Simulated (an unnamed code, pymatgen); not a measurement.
# Indexing a powder pattern

The list is the powder pattern of one crystalline phase, taken with neutrons of λ = 1.1545 Å (absorption by B left out). Its formula is TlB2.

Simulated with pymatgen: kinematic powder neutron diffraction, constant wavelength, bound coherent scattering lengths of natural elements, Lorentz factor 1/(sin² θ cos θ), nuclear scattering alone; no thermal factor. Listed are lines of intensity 1 or more between 0° and 80°.

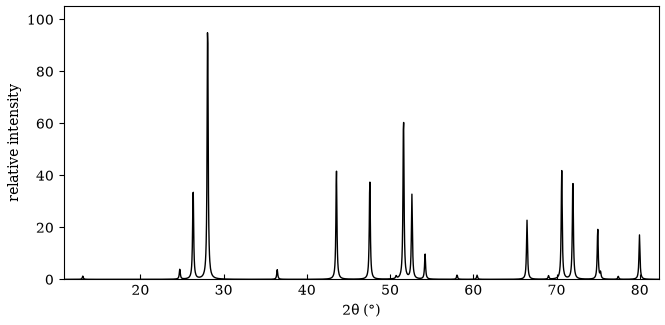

```
2θ (°)      I
13.080    1.2
24.736    3.9
26.334   35.7
28.079  100.0
36.441    3.8
43.553   42.3
47.565   38.4
50.730    1.1
51.614   63.4
52.624   32.4
54.205    9.8
58.048    1.7
60.453    1.6
66.454   22.7
69.040    1.3
70.624   41.9
71.963   38.7
74.951   19.4
75.289    2.4
77.416    1.1
79.967   17.1
```

Q: What are the crystal system, the lattice parameters and the possible space groups?

The lines index on hexagonal axes, where 1/d² = 4(h² + hk + k²)/(3a²) + l²/c². Least squares over the listed lines gives 4/(3a²) = 0.137680 and 1/c² = 0.038930 Å⁻².

| 2θ (°) | 1/d² obs | hkl | 1/d² calc |
| --- | --- | --- | --- |
| 13.080 | 0.03893 | 001 | 0.03893 |
| 24.736 | 0.13768 | 100 | 0.13768 |
| 26.334 | 0.15572 | 002 | 0.15572 |
| 28.079 | 0.17661 | 101 | 0.17661 |
| 36.441 | 0.29340 | 102 | 0.29340 |
| 43.553 | 0.41304 | 110 | 0.41304 |
| 47.565 | 0.48804 | 103 | 0.48805 |
| 50.730 | 0.55073 | 200 | 0.55072 |
| 51.614 | 0.56876 | 112 | 0.56876 |
| 52.624 | 0.58964 | 201 | 0.58965 |
| 54.205 | 0.62289 | 004 | 0.62288 |
| 58.048 | 0.70643 | 202 | 0.70644 |
| 60.453 | 0.76056 | 104 | 0.76056 |
| 66.454 | 0.90109 | 203 | 0.90109 |
| 69.040 | 0.96376 | 210 | 0.96376 |
| 70.624 | 1.00270 | 211 | 1.00269 |
| 71.963 | 1.03591 | 114 | 1.03592 |
| 74.951 | 1.11092 | 105 | 1.11092 |
| 75.289 | 1.11947 | 212 | 1.11948 |
| 77.416 | 1.17360 | 204 | 1.17360 |
| 79.967 | 1.23911 | 300 | 1.23912 |

Cell: a = 3.1120 Å, c = 5.0683 Å; volume 42.5 Å³.

In the true structure no condition holds for general hkl: the lattice is primitive. The space group sets no further condition on zones or rows. Absences alone leave P3, P-3, P312, P321, P3m1, P31m, P-31m, P-3m1, P6, P-6, P6/m, P622, P6mm, P-6m2, P-62m and P6/mmm; intensities must choose among them.

In the model, 1 formula unit of TlB2 fills the cell, 14.2 Å³ a site, density 8.83 g/cm³.

The structure behind the pattern is TlB2 in P6/mmm (no. 191):

```
site  atom    x    y    z
  1a    Tl    0    0    0
  2d     B  2/3  1/3  1/2
```

A made-up structure: cell and coordinates come from a PBE relaxation of a made-up starting structure.

Wall times of the underlying runs (TlB2), all on 4 threads of Arm Neoverse V1, shared host:

| program | run | level | atoms | k-mesh | cutoff | wall time |
| --- | --- | --- | --- | --- | --- | --- |
| pymatgen | neutron powder pattern | – | – | – | – | 1.3 s |
| unnamed code | cell relaxation | PBE | 3 | 8×8×8 | 420 eV | 11 s |

[Logs are printed without paths, hosts, clocks, repeated set-up lines and the standing remarks that a program may print on its own settings, such as how far it seeks lower states.]

[A formula made up here can match a known compound.]
